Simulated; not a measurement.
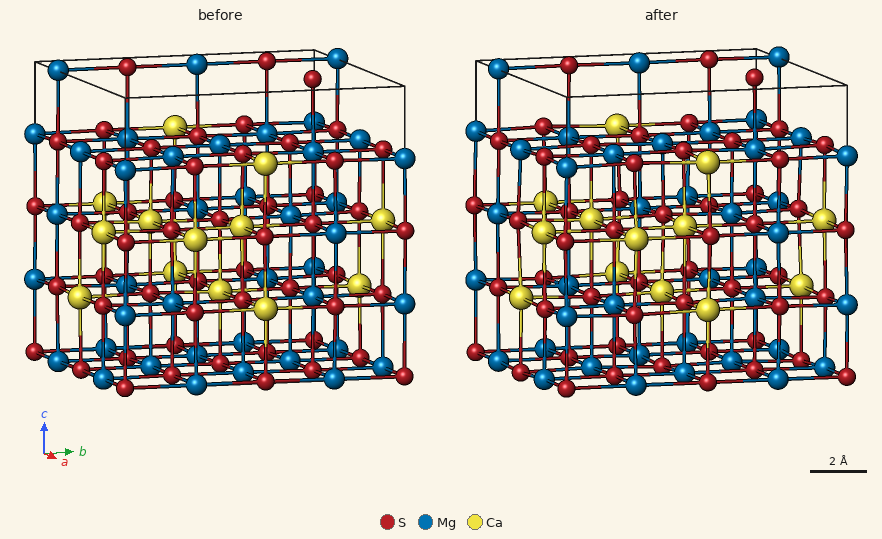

The structure of a crystal of S₃₂Mg₂₄Ca₈ (a generated structure, set up in P1) before (left) and after (right) a relaxation, at one scale.

A ball-and-stick model of the cell of the calculation (origin shifted), seen slightly off an axis.

Theory: DFT, PBEsol, PAW, plane waves. Set-up: plane-wave cutoff 420 eV; k-point mesh 1 × 1 × 1; mesh shifted by (0.5, 0.5, 0.5); no spin polarisation; cell relaxed at fixed shape; force threshold 0.03 eV/Å; at most 80 steps.

Question: Summarise the run.

Answer: The energy falls by 1.474 eV per cell of the calculation in 4 geometry steps. The largest force component goes from 1.3 to 0.0034 eV/Å. The pressure goes from 1.07 to 0.00 GPa. The atom that moves furthest relative to the cell is an S atom (0.21 Å along [−2 2 3]). Largest moves by element: S 0.21 Å, Mg 0.09 Å, Ca 0.06 Å. The drawn cell changes as follows: a = b = c 10.590 → 10.627 Å (+0.4 %); the volume changes by +1.1 %. Near-neighbour distances that change, for instance: Ca–S 2.612 → 2.795 Å, Ca–S 2.581 → 2.747 Å, Mg–S 2.661 → 2.523 Å, Ca–S 2.609 → 2.746 Å. Among the angles between lasting bonds that change: S–Ca–S 92.1° → 86.6°, Ca–S–Ca 91.5° → 86.3°, S–Mg–S 91.4° → 86.5°. The space group stays P1 (No. 1).

The run behind this (64 atoms in its input) took 65 s of wall time on 7 threads of Arm Neoverse V2. The command was `dft run in.yaml --threads 7 --pin off --max-ram 13300MiB --runs-dir r --events-out ev --progress --plain`. The host was shared, and the program was a development build.
